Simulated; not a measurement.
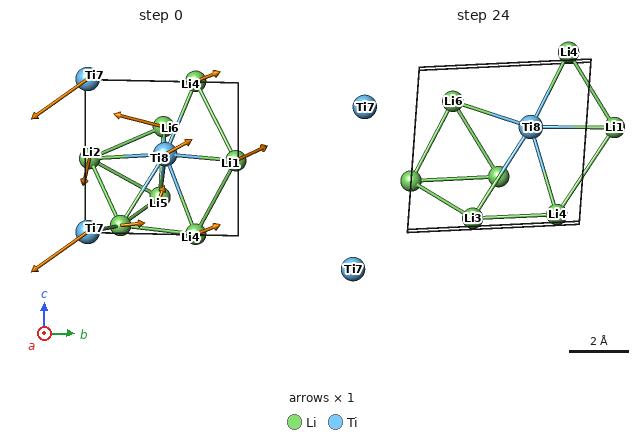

The structure of crystalline Li3Ti (built on the A15_223 type) (coarse preliminary run) before (left) and after (right) a relaxation, at one scale. The orange arrows give the displacements (the part carried along by the change of the cell is left out), at their true length.

The picture is a ball-and-stick view of the cell of the calculation, reduced to other axes, seen along the a axis. Lengths and directions refer to the drawn axes.

Case: A15 type (Pm-3n, No. 223); cell x1, atoms moved at random (sigma 0.15 Å) and cell strained at random (1.5 %), then relaxed without symmetry.

Computed with an electronic-structure code, DFT PBE, scalar-relativistic, plane waves, PAW. Settings: plane-wave cutoff 420 eV; k-point mesh 6 × 6 × 6; occupations gaussian; smearing width 0.1 eV; no spin polarisation; cell and atoms relaxed; force threshold 0.015 eV/Å; at most 120 steps.

Describe what moved and what it gained.

Answer. The run was cut off at its time limit before the relaxation converged, so the last structure is only a point on the way. The energy falls by 304 meV per atom in 23 accepted moves (24 points after the start). Largest force component: 1.1 eV/Å at the start, 0.022 eV/Å at the end. The pressure goes from 1.25 to 0.12 GPa. The line search rejected the trial step at point 8 of the run. Ti7 moves most relative to the cell: 2.43 Å along [1 −3 −2]. Largest moves by element: Ti 2.43 Å, Li 1.79 Å. The volume changes by +5.0 %, with a 5.114 → 4.520 Å (−11.6 %), b 5.198 → 5.853 Å (+12.6 %), c 5.206 → 5.536 Å (+6.3 %), α 91.2° → 83.1°, β 90.4° → 87.9°, γ 90.4° → 90.2°. Some distances before and after: Li5–Ti7 2.748 → 5.940 Å, Li1–Ti7 2.798 → 5.975 Å, Li3–Ti7 2.725 → 5.064 Å, Li1–Li6 4.837 → 2.522 Å. New bonds form: Li1–Li6 (4.84 → 2.52 Å), Li5–Ti7 (another periodic image) (4.79 → 2.87 Å), Ti7–Ti8 (4.33 → 2.11 Å). Bonds break: Li1–Ti7 (2.80 → 5.97 Å), Li2–Ti7 (2.71 → 3.68 Å), Li3–Ti7 (2.73 → 5.06 Å), Li3–Ti7 (2.88 → 4.92 Å). Among the angles between lasting bonds that change: Li5–Ti7–Li6 168.9° → 100.7°, Li2–Li1–Li2 169.6° → 101.8°, Li5–Li6–Ti7 122.9° → 58.5°. The space group (tolerance 0.01 Å) goes from P1 (No. 1) to P-1 (No. 2).

Time and hardware: the PBE cell relaxation behind this (8 atoms in its input) was stopped at its time limit after 9.2 min of wall time on one thread of Intel Xeon 6975P-C (Granite Rapids), with a peak memory of 0.68 GiB. The command was `dft run input.yaml --threads 1 --pin off --max-ram 2560MiB --backend cpu --events-out ev --progress --plain --runs-dir out`. The host was shared, so the time is rough. The program was a development build.
